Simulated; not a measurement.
# Lattice dynamics of CdSe (F-43m)

Task: relax CdSe (F-43m), then find its harmonic phonons.

Main program and level: unnamed code; DFT PBE, scalar-relativistic, plane waves, PAW; PAW set soft_1.

**1. The structure**

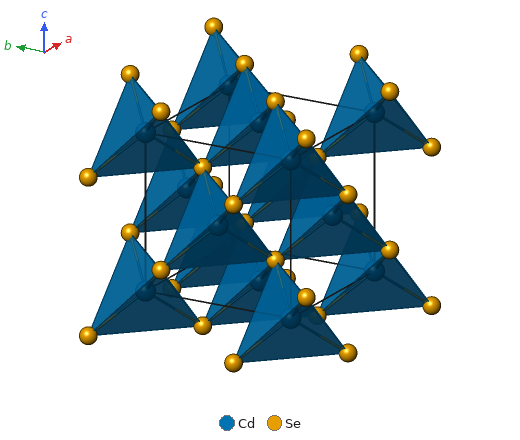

Start, viewed from a free direction; cadmium blue, selenium orange. This picture shows the conventional cell, with its axes. Some periodic images of atoms are drawn too.

**2. Bringing the structure to rest**

Harmonic phonons are second derivatives at a point where the forces vanish, and they are wanted at zero stress, so atoms and cell are relaxed first.

Contents of input.yaml:

```yaml
crystal:
  lattice:
    - [0.0, 3.0702711986, 3.0702711986]
    - [3.0702711986, 0.0, 3.0702711986]
    - [3.0702711986, 3.0702711986, 0.0]
  atoms:
    - { symbol: Cd, position: [0.0, 0.0, 0.0] }
    - { symbol: Se, position: [0.75, 0.75, 0.75] }
kpoints:
  mp_grid: { grid: [10, 10, 10] }
hamiltonian:
  xc: pbe
  pseudopotentials: { kind: paw, paw: { folder: soft_1 } }
scf:
  occupations: { method: gaussian, width: 0.02 }
output:
  forces: true
  stress: true
  eigenvalues: true
relax:
  adjacent_minimum: "off"
  f_tol: 0.005
  max_steps: 80
  cell: { stress_tol: 0.05 }
```

On the command line:

```bash
$ dft run input.yaml --threads 4 --pin off --max-ram 10240MiB --backend cpu --events-out ev --progress --plain --runs-dir out
```

Numbers of over 12 decimals in the logs are rounded to 6 here.

The log of the run:

```text
Engine: dft, x86_64-unknown-linux-gnu
Pseudopotentials: kind: paw
Pseudopotential: Cd, paw, valence charge 20, recommended cutoff 420 eV (normal), soft_1/Cd.paw
Pseudopotential: Se, paw, valence charge 16, recommended cutoff 420 eV (normal), soft_1/Se.paw
Functional definition: PBE
  parameter kappa = 0.804
  parameter beta = 0.066725
  exchange = pbe_x(kappa = kappa, mu = beta*pi^2/3)
  correlation = pbe_c(beta = beta)
Crystal: 2 atoms, lattice volume = 57.884 Å³
Basis set: ecut = 420 eV, 1139 PW (Γ), exchange–correlation on 60×60×60 points (8 copies of the dense FFT grid, shifted against one another)
Bands: 22, of which v1, the nominal top of the filled ones, is band 18 counted from 1 (17 counted from 0)
Symmetry: 24 space group operations
Space group: F-43m (ITA 216), of the structure as read, at distance tolerance 3.9e-5 Å
k-points: 47 of 1000 (time reversal used)
Non-local potential: Cd, projectors of the file, l = 0: 3, l = 1: 2, l = 2: 2, l = 3: 1
Non-local potential: Se, projectors of the file, l = 0: 2, l = 1: 2, l = 2: 3, l = 3: 1
PAW form: soft (Blöchl's): semilocal exchange-correlation on the pseudo side does not see the compensation charge
PAW one-centre angular grid: Cd, 590 points (default); XC on 64 Gauss nodes
PAW one-centre angular grid: Se, 590 points (default); XC on 64 Gauss nodes
Initial density: superposition of atomic densities (chi_scale 0.1, normalization cell, long waves kept (reshape's long-wave potential 0.00 eV rms))
Initial wavefunctions: pseudopotential atomic-orbital guess
Functional: x = pbe(κ = 0.804, μ = 0.219515), c = pbe(β = 0.066725)
SCF iter   1: F=—  HF=-13725.424675 eV  |F-HF|=—  |Δ(HF+E_count)|=         —  Δρ=5.04e-2  dr2=1.48e0  ethr=3.10e-3  ⟨swp⟩=5.8  Hψ=4479  notcnv=0
preconditioner: auto → none  [insulator: Δε(μ)=0.186 eV  Ē_g=12.780 eV  σ=0.020 eV  W_gap=1.00  n_scr=14 (ndim 8)  ℏωp=20.7 eV  f_vac=0.183  D(μ)=0.00/eV (n_scr^D=0)  ε∞_Penn≈3.6]
SCF iter   2: F=—  HF=-13724.944677 eV  |F-HF|=—  |Δ(HF+E_count)|=   4.80e-1  Δρ=2.05e-2  dr2=2.07e-1  ethr=3.10e-3  ⟨swp⟩=4.0  Hψ=2632  notcnv=0
SCF iter   3: F=—  HF=-13724.877779 eV  |F-HF|=—  |Δ(HF+E_count)|=   6.69e-2  Δρ=9.24e-3  dr2=2.72e-2  ethr=5.75e-4  ⟨swp⟩=2.6  Hψ=1822  notcnv=0
SCF iter   4: F=—  HF=-13724.872329 eV  |F-HF|=—  |Δ(HF+E_count)|=   5.45e-3  Δρ=8.28e-4  dr2=1.78e-4  ethr=7.55e-5  ⟨swp⟩=2.4  Hψ=1938  notcnv=0
SCF iter   5: F=—  HF=-13724.872460 eV  |F-HF|=—  |Δ(HF+E_count)|=   1.31e-4  Δρ=1.47e-4  dr2=4.95e-6  ethr=4.95e-7  ⟨swp⟩=2.0  Hψ=1879  notcnv=0
SCF iter   6: F=—  HF=-13724.872459 eV  |F-HF|=—  |Δ(HF+E_count)|=   9.12e-7  Δρ=3.36e-5  dr2=6.09e-7  ethr=1.38e-8  ⟨swp⟩=2.0  Hψ=1880  notcnv=0
SCF iter   7: F=-13724.872459 eV  HF=-13724.872459 eV  |F-HF|=3.23e-8  |Δ(HF+E_count)|=   2.75e-7  Δρ=7.15e-6  dr2=2.86e-8  ethr=2.78e-10  ⟨swp⟩=5.2  Hψ=4899  notcnv=0
SCF 1 converged in 7 iterations: F = -13724.872459 eV  dr2 = 2.86e-8
  greatest PAW one-centre occupation: 1.000 electrons in one spin orbital (limit 2), on the Cd atom at site 0 (counted from 0), in its partial waves of l = 0
relax step   1: F+E_penalty+E_count = -13724.87245876 eV  Δ(F+E_penalty+E_count) = +0.000e0 eV  max|allowed force component| = 7.864e-17 eV/Å  Δτ_max = 0.0000 Å  P = +1.291 GPa  Ω = 57.884 Å³  (7 SCF iters, dr2 threshold 1.00e-7 eV, accepted)
Crystal: 2 atoms, lattice volume = 59.904 Å³
Basis set: ecut = 420 eV, 1211 PW (Γ), exchange–correlation on 60×60×60 points (8 copies of the dense FFT grid, shifted against one another)
Initial density: handed on by an earlier stage of this run
Initial wavefunctions: those handed on with the density
iter 1 solved again at ethr=2.45e-6 eV; its pass at ethr=3.10e-3 eV (dr2=8.80e-4 eV) is discarded
SCF iter   1: F=—  HF=-13724.878214 eV  |F-HF|=—  |Δ(HF+E_count)|=         —  Δρ=1.00e-3  dr2=8.53e-4  ethr=2.45e-6  ⟨swp⟩=2.0  Hψ=6296  notcnv=0
preconditioner: auto → none  [insulator: Δε(μ)=0.494 eV  Ē_g=11.865 eV  σ=0.020 eV  W_gap=1.00  n_scr=14 (ndim 8)  ℏωp=20.4 eV  f_vac=0.221  D(μ)=0.00/eV (n_scr^D=0)  ε∞_Penn≈3.9]
SCF iter   2: F=—  HF=-13724.878003 eV  |F-HF|=—  |Δ(HF+E_count)|=   2.11e-4  Δρ=5.86e-4  dr2=1.58e-4  ethr=2.37e-6  ⟨swp⟩=2.0  Hψ=1621  notcnv=0
SCF iter   3: F=—  HF=-13724.877977 eV  |F-HF|=—  |Δ(HF+E_count)|=   2.61e-5  Δρ=2.00e-4  dr2=2.44e-5  ethr=4.39e-7  ⟨swp⟩=2.9  Hψ=1840  notcnv=0
SCF iter   4: F=—  HF=-13724.877978 eV  |F-HF|=—  |Δ(HF+E_count)|=   1.18e-6  Δρ=3.42e-5  dr2=4.62e-7  ethr=6.77e-8  ⟨swp⟩=2.0  Hψ=1457  notcnv=0
SCF iter   5: F=-13724.877979 eV  HF=-13724.877979 eV  |F-HF|=3.24e-8  |Δ(HF+E_count)|=   4.13e-7  Δρ=9.66e-6  dr2=4.13e-8  ethr=5.56e-10  ⟨swp⟩=5.6  Hψ=4666  notcnv=0
SCF 2 converged in 5 iterations: F = -13724.877979 eV  dr2 = 4.13e-8
relax step   2: F+E_penalty+E_count = -13724.87797857 eV  Δ(F+E_penalty+E_count) = -5.520e-3 eV  max|allowed force component| = 9.180e-18 eV/Å  Δτ_max = 0.0000 Å  P = -0.317 GPa  Ω = 59.904 Å³  energy of the carried Pulay correction = -2.907e-4 eV  (5 SCF iters, dr2 threshold 2.00e-7 eV, accepted)
Crystal: 2 atoms, lattice volume = 59.495 Å³
iter 1 solved again at ethr=2.16e-7 eV; its pass at ethr=3.10e-3 eV (dr2=7.77e-5 eV) is discarded
SCF iter   1: F=—  HF=-13724.878475 eV  |F-HF|=—  |Δ(HF+E_count)|=         —  Δρ=2.02e-4  dr2=3.45e-5  ethr=2.16e-7  ⟨swp⟩=2.9  Hψ=5451  notcnv=0
preconditioner: auto → none  [insulator: Δε(μ)=0.490 eV  Ē_g=11.908 eV  σ=0.020 eV  W_gap=1.00  n_scr=14 (ndim 8)  ℏωp=20.4 eV  f_vac=0.216  D(μ)=0.00/eV (n_scr^D=0)  ε∞_Penn≈3.9]
SCF iter   2: F=—  HF=-13724.878465 eV  |F-HF|=—  |Δ(HF+E_count)|=   9.23e-6  Δρ=1.17e-4  dr2=6.09e-6  ethr=9.59e-8  ⟨swp⟩=2.0  Hψ=1446  notcnv=0
SCF iter   3: F=—  HF=-13724.878464 eV  |F-HF|=—  |Δ(HF+E_count)|=   1.13e-6  Δρ=4.04e-5  dr2=9.28e-7  ethr=1.69e-8  ⟨swp⟩=2.9  Hψ=1850  notcnv=0
SCF iter   4: F=-13724.878464 eV  HF=-13724.878464 eV  |F-HF|=2.63e-9  |Δ(HF+E_count)|=   5.13e-8  Δρ=1.44e-5  dr2=8.06e-8  ethr=5.56e-10  ⟨swp⟩=5.0  Hψ=4612  notcnv=0
SCF 3 converged in 4 iterations: F = -13724.878464 eV  dr2 = 8.06e-8
relax step   3: F+E_penalty+E_count = -13724.87846410 eV  Δ(F+E_penalty+E_count) = -4.855e-4 eV  max|allowed force component| = 4.850e-17 eV/Å  Δτ_max = 0.0000 Å  P = -0.016 GPa  Ω = 59.495 Å³  energy of the carried Pulay correction = -2.331e-4 eV  (4 SCF iters, dr2 threshold 2.00e-7 eV, accepted)
Initial wavefunctions: pseudopotential atomic-orbital guess (no wavefunctions were taken with the density)
iter 1 solved again at ethr=1.12e-7 eV; its pass at ethr=3.10e-3 eV (dr2=4.02e-5 eV) is discarded
SCF iter   1: F=—  HF=-13724.873761 eV  |F-HF|=—  |Δ(HF+E_count)|=         —  Δρ=4.20e-4  dr2=4.21e-6  ethr=1.12e-7  ⟨swp⟩=3.0  Hψ=7544  notcnv=0
preconditioner: auto → none  [insulator: Δε(μ)=0.497 eV  Ē_g=11.908 eV  σ=0.020 eV  W_gap=1.00  n_scr=14 (ndim 8)  ℏωp=20.4 eV  f_vac=0.217  D(μ)=0.00/eV (n_scr^D=0)  ε∞_Penn≈3.9]
SCF iter   2: F=—  HF=-13724.877426 eV  |F-HF|=—  |Δ(HF+E_count)|=   3.66e-3  Δρ=2.10e-4  dr2=1.10e-6  ethr=1.17e-8  ⟨swp⟩=2.1  Hψ=1599  notcnv=0
SCF iter   3: F=—  HF=-13724.878414 eV  |F-HF|=—  |Δ(HF+E_count)|=   9.88e-4  Δρ=9.85e-5  dr2=1.86e-7  ethr=3.05e-9  ⟨swp⟩=2.1  Hψ=1513  notcnv=0
SCF iter   4: F=—  HF=-13724.878680 eV  |F-HF|=—  |Δ(HF+E_count)|=   2.65e-4  Δρ=2.17e-5  dr2=2.89e-8  ethr=5.15e-10  ⟨swp⟩=2.2  Hψ=1533  notcnv=0
SCF iter   5: F=—  HF=-13724.878691 eV  |F-HF|=—  |Δ(HF+E_count)|=   1.19e-5  Δρ=4.99e-6  dr2=5.35e-9  ethr=8.03e-11  ⟨swp⟩=2.1  Hψ=1863  notcnv=0
SCF iter   6: F=—  HF=-13724.878692 eV  |F-HF|=—  |Δ(HF+E_count)|=   4.48e-7  Δρ=5.26e-7  dr2=1.44e-10  ethr=1.49e-11  ⟨swp⟩=2.0  Hψ=1828  notcnv=0
SCF iter   7: F=-13724.878692 eV  HF=-13724.878692 eV  |F-HF|=1.66e-10  |Δ(HF+E_count)|=   1.89e-9  Δρ=1.38e-7  dr2=1.70e-11  ethr=1.00e-12  ⟨swp⟩=6.0  Hψ=4683  notcnv=0
SCF 4 converged in 7 iterations: F = -13724.878692 eV  dr2 = 1.70e-11
relax step   4: F+E_penalty+E_count = -13724.87869193 eV  Δ(F+E_penalty+E_count) = -2.278e-4 eV  max|allowed force component| = 3.686e-17 eV/Å  Δτ_max = 0.0000 Å  P = -0.018 GPa  Ω = 59.495 Å³  stress off target by 1.76e-2 GPa  SCF on the basis re-selected at this cell (its energy is not comparable with the rows above)  (7 SCF iters)
basis re-selected at this cell: Δ(F+E_penalty+E_count) = -2.278e-4 eV, ΔP = -0.002 GPa vs the last step (what re-selecting the basis moved, of the pressure what is left beyond the Pulay correction that the steps carried, after the strain that the cell walked since its last selection, with what the two solves' SCF thresholds leave and, on support functions, any second-order correction that the steps lacked; it is no m [...]
SCF converged after 7 iterations
Free energy (F): -13724.878692 eV
Harris-Foulkes:  -13724.878692 eV  (|F-HF|=1.66e-10)
Internal energy: -13724.878692 eV  (E = F + TS)
E sigma→0 (E₀):  -13724.878692 eV
Fermi energy:    6.768784 eV
--- Per-component energies (eV) ---
  E_band       = -919.889098
  E_kinetic    = 550.547908
  E_local      = -6754.807744  (includes V_loc(G=0)·N_el)
  E_nonlocal   = -234.122446
  E_hartree    = 3275.164054
  E_xc         = -241.456692
  E_vxc        = -286.141843  (∫ρ·V_xc dr)
  E_paw        = -6229.507219  (= ΣΔE_a)
  E_vpaw       = -745.693184  (= ΣTr[D̂ρ^β])
  E_aug_tail   = -0.000089  (compensation charges beyond the density's cutoff)
  E_ewald      = -4090.696464
  E_smearing   = -0.000000  (= −TS)
  E_closure    = 0.000000  (closes the sum)
  Σ components = -13724.878692   (vs F -13724.878692, Δ=0.00e0)
--- Forces (eV/Å), atoms counted from 1 ---
  atom   1  Cd     0.00000000     0.00000000     0.00000000
  atom   2  Se     0.00000000    -0.00000000    -0.00000000
  max |Σ_I F_I| component: 6.51e-17 eV/Å
--- Stress (GPa, compression-positive) ---
       -0.017595      -0.000000      -0.000000
       -0.000000      -0.017595       0.000000
       -0.000000       0.000000      -0.017595
  P = ⅓ Tr σ = -0.0176 GPa (-0.176 kbar)
--- Band table (eV; the first three rows and the last of 47) ---
  k-point 0: bands = [... 14 lower, -0.9154, 6.5218, 6.5218, 6.5218, 7.0149, 12.4591, 12.4591, 12.4591]
  k-point 1: bands = [... 14 lower, -0.9160, 5.6299, 6.4482, 6.4482, 7.7980, 12.2818, 12.5849, 12.5849]
  k-point 2: bands = [... 14 lower, -0.9155, 4.5267, 6.2672, 6.2672, 8.5114, 12.2179, 12.8458, 12.8458]
  k-point 46: bands = [... 14 lower, -0.5108, 2.7857, 4.5282, 4.5721, 11.1800, 11.3345, 13.3800, 14.2645]
--- Relaxed structure (3 steps of the walk, 3 accepted, 1 SCFs on fresh bases) ---
  F+E_penalty+E_count = -13724.87869193 eV   max|allowed force component| = 3.686e-17 eV/Å   (the final SCF, on the basis selected at the relaxed cell)
  cell:  # Å, volume = 59.4946 Å³
    - [0, 3.098484, 3.098484]
    - [3.098484, 0, 3.098484]
    - [3.098484, 3.098484, 0]
  atoms:
    - { symbol: Cd, position: [0, 0, 0] }
    - { symbol: Se, position: [0.75, 0.75, 0.75] }
```

Elapsed: 6 s, on 4 threads of AMD EPYC 7R13 (Zen 3), shared host; peak memory 0.49 GiB.

The steps of the relaxation:

| step | energy less that of the first step (eV) | largest force component (eV/Å) | pressure (GPa) | volume (Å³) |
| --- | --- | --- | --- | --- |
| 1 | 0.0000 | 0.0000 | 1.29 | 57.88 |
| 2 | -0.0055 | 0.0000 | -0.32 | 59.90 |
| 3 | -0.0060 | 0.0000 | -0.02 | 59.49 |
| 4* | -0.0062 | 0.0000 | -0.02 | 59.49 |

Relaxation steps marked * repeat the geometry before them on a plane-wave basis chosen anew for their cell, so energy and pressure can jump there.

Forces are held to the 24 operations that the run works with; a distortion that breaks them can't arise in this run.

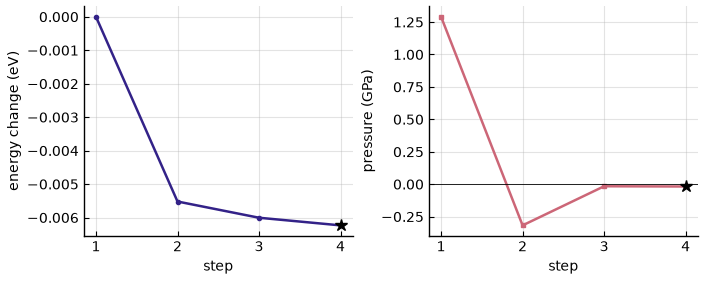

Energy and pressure along the relaxation. Stars mark steps on a basis chosen anew.

| conventional cell, symmetrised | before | after | change |
| --- | --- | --- | --- |
| a (Å) | 6.141 | 6.197 | +0.9 % |
| b (Å) | 6.141 | 6.197 | +0.9 % |
| c (Å) | 6.141 | 6.197 | +0.9 % |
| volume (Å³/atom) | 28.94 | 29.75 | +2.8 % |

Final coordinates:

```cif
data_structure
_symmetry_space_group_name_H-M 'P 1'
_symmetry_Int_Tables_number 1
_cell_length_a 4.3819
_cell_length_b 4.3819
_cell_length_c 4.3819
_cell_angle_alpha 60.000
_cell_angle_beta 60.000
_cell_angle_gamma 60.000
_cell_volume 59.49
loop_
_atom_site_label
_atom_site_type_symbol
_atom_site_fract_x
_atom_site_fract_y
_atom_site_fract_z
_atom_site_occupancy
Cd1 Cd 0.00000 0.00000 0.00000 1
Se2 Se 0.75000 0.75000 0.75000 1
```

This step gave:

```yaml
pressure: -0.01759 GPa
gap_on_the_k_mesh: 0.4932 eV
volume_per_atom: 29.75 Å³
direct_gap_on_mesh: 0.4932 eV
```

In this step the volume went from 28.94 to 29.75 Å³/atom.

**3. Tight relaxation, k-mesh 12×12×12**

Phonons need a cell at rest on their own settings, so the relaxation is repeated with tight tolerances on forces and stress on the k mesh and occupations of the first response run.

Contents of input.yaml:

```yaml
crystal:
  lattice:
    - [0.0, 3.0984842802, 3.0984842802]
    - [3.0984842802, 0.0, 3.0984842802]
    - [3.0984842802, 3.0984842802, 0.0]
  atoms:
    - { symbol: Cd, position: [0.0, 0.0, 0.0] }
    - { symbol: Se, position: [0.75, 0.75, 0.75] }
kpoints:
  mp_grid: { grid: [12, 12, 12] }
hamiltonian:
  xc: pbe
  pseudopotentials: { kind: paw, paw: { folder: soft_1 } }
scf:
  occupations: { method: fixed }
output:
  forces: true
  stress: true
  eigenvalues: true
  write_density: true
  write_potential: true
  elf: true
  volumetric_format: npy
relax:
  adjacent_minimum: "off"
  f_tol: 0.001
  max_steps: 60
  cell: { stress_tol: 0.01 }
```

The log of the run:

```text
[...]
Crystal: 2 atoms, lattice volume = 59.495 Å³
Basis set: ecut = 420 eV, 1211 PW (Γ), exchange–correlation on 60×60×60 points (8 copies of the dense FFT grid, shifted against one another)
Bands: 22, of which v1, the nominal top of the filled ones, is band 18 counted from 1 (17 counted from 0)
Symmetry: 24 space group operations
[...]
k-points: 72 of 1728 (time reversal used)
[...]
k-point 71: bands = [... 14 lower, -0.4955, 2.8011, 4.4990, 4.5494, 11.3210, 11.7469, 12.8938, 14.1280]
--- Relaxed structure (2 steps of the walk, 2 accepted, 1 SCFs on fresh bases) ---
[...]
cell:  # Å, volume = 59.4651 Å³
    - [0, 3.097971, 3.097971]
    - [3.097971, 0, 3.097971]
    - [3.097971, 3.097971, 0]
  atoms:
    - { symbol: Cd, position: [0, 0, 0] }
    - { symbol: Se, position: [0.750000, 0.750000, 0.750000] }
[key lines of the parts left out:]
SCF converged after 4 iterations
Free energy (F): -13724.878844 eV
Fermi energy:    6.528164 eV
P = ⅓ Tr σ = 0.0052 GPa (0.052 kbar)
```

Elapsed: 6.8 s, on 4 threads; peak memory 0.53 GiB.

Little changed from the start: no atom moved by 0.005 Å and no cell edge by 0.1 %.

This step gave:

- pressure: 0.005172 GPa
- gap on the k-mesh: 0.4943 eV
- volume per atom: 29.73 Å³
- direct gap on mesh: 0.4943 eV

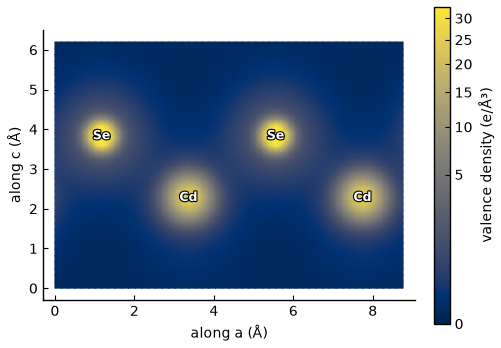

Valence density in the ac plane of a cell with a along [110], b along [-110] and c along [001] of the cube at fractional y = 0.000, with atoms of Cd and Se within 0.2 Å of it. It is the smooth field of the valence electrons, not physical close to the nuclei. The map starts off the cell's origin, so that atoms lie inside it. The colour scale is stretched toward low values.

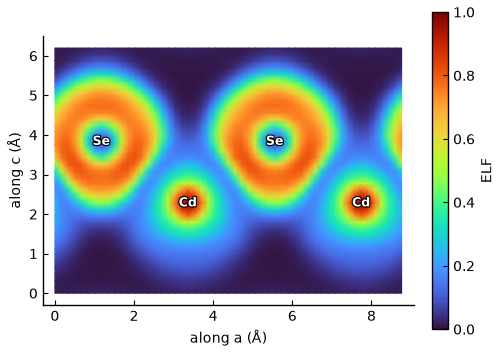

ELF in the ac plane of a cell with a along [110], b along [-110] and c along [001] of the cube at fractional y = 0.000, with atoms of Cd and Se within 0.2 Å of it. It is the smooth field of the valence electrons, not physical close to the nuclei. The map starts off the cell's origin, so that atoms lie inside it.

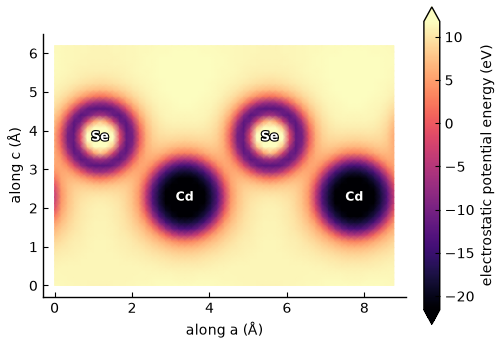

Electrostatic potential energy in the ac plane of a cell with a along [110], b along [-110] and c along [001] of the cube at fractional y = 0.000, with atoms of Cd and Se within 0.2 Å of it. With pseudopotentials it is smooth inside the atoms' cores, unlike the true potential. The map starts off the cell's origin, so that atoms lie inside it.

The forces vanish by symmetry and the pressure is 0.005 GPa, within the tolerances set. The cell now holds 29.73 Å³/atom.

**4. A first phonon run**

The phonons are first tried on the mesh that the gap suggested.

input.yaml, the sections that differ from step 3:

```yaml
crystal:
  lattice:
    - [0.0, 3.0979714647, 3.0979714647]
    - [3.0979714647, 0.0, 3.0979714647]
    - [3.0979714647, 3.0979714647, 0.0]
  atoms:
    - { symbol: Cd, position: [0.0, 0.0, 0.0] }
    - { symbol: Se, position: [0.75, 0.75, 0.75] }
output:
  eigenvalues: true
phonons:
  method: dfpt
  dielectric: true
  rigid_motions: translations
# kpoints, hamiltonian, scf: as in step 3
# relax: removed
```

The log of the run:

```text
[...]
Crystal: 2 atoms, lattice volume = 59.465 Å³
Basis set: ecut = 420 eV, 1211 PW (Γ), exchange–correlation on 60×60×60 points (8 copies of the dense FFT grid, shifted against one another)
Bands: 22, of which v1, the nominal top of the filled ones, is band 18 counted from 1 (17 counted from 0)
Symmetry: 24 space group operations
k-points: 280 of 1728 (irreducible under 4 space group operations, time reversal used)
[...]
optical modes at Γ + LO–TO along q̂ = [1.0000, 0.0000, 0.0000]:
      ω (cm⁻¹)  modes    IR ((D/Å)²/amu)
[...]
optical modes at Γ + LO–TO along q̂ = [0.0000, 1.0000, 0.0000]:
      ω (cm⁻¹)  modes    IR ((D/Å)²/amu)
        154.58      2             5.3429
        189.06      1             2.6714
  optical modes at Γ + LO–TO along q̂ = [0.0000, 0.0000, 1.0000]:
      ω (cm⁻¹)  modes    IR ((D/Å)²/amu)
        154.58      2             5.3429
        189.06      1             2.6714
[key lines of the parts left out:]
SCF converged after 9 iterations
Free energy (F): -13724.878844 eV
Fermi energy:    6.528160 eV
```

Run time: 80 s. Hardware: 4 threads; peak memory 1.6 GiB.

This step gave:

| Quantity | Value |
| --- | --- |
| sum-rule residual before enforcement | 1.98e-4 eV/Å² |
| miss of the charge sum rule | 0.002267 e |
| estimated error of the dielectric tensor | 0.02378 |
| estimated error of the Born charges | 0.02252 e |
| point group | -43m |
| highest optical mode at the zone centre (no LO-TO term) | 154.6 cm⁻¹ |
| lowest optical zone-centre mode | 154.6 cm⁻¹ |
| mean high-frequency dielectric constant | 8.088 |
| largest Born charge (third of the trace) | 2.318 e |
| mean static dielectric constant | 12.10 |
| top of the zone-centre spectrum with the field | 189.1 cm⁻¹ |

The highest optical mode at Γ without the field comes at 154.6 cm⁻¹, but the log warns of the mesh: “the force constants stand on the 12×12×12 k-mesh, whose period is 10.05 times the interband length at k = (0.0000, 0.0000, 0.0000), direct gap 0.494 eV, under 14: take them and everything formed from them as unconverged”.

[end of part 1 of 2]

[Logs are printed without paths, hosts, clocks, repeated set-up lines and the standing remarks that a program may print on its own settings, such as how far it seeks lower states.]

[Hosts, paths, dates, database ids (printed as entryN), source tags and the programs' standing remarks are cut or masked in the printed files.]
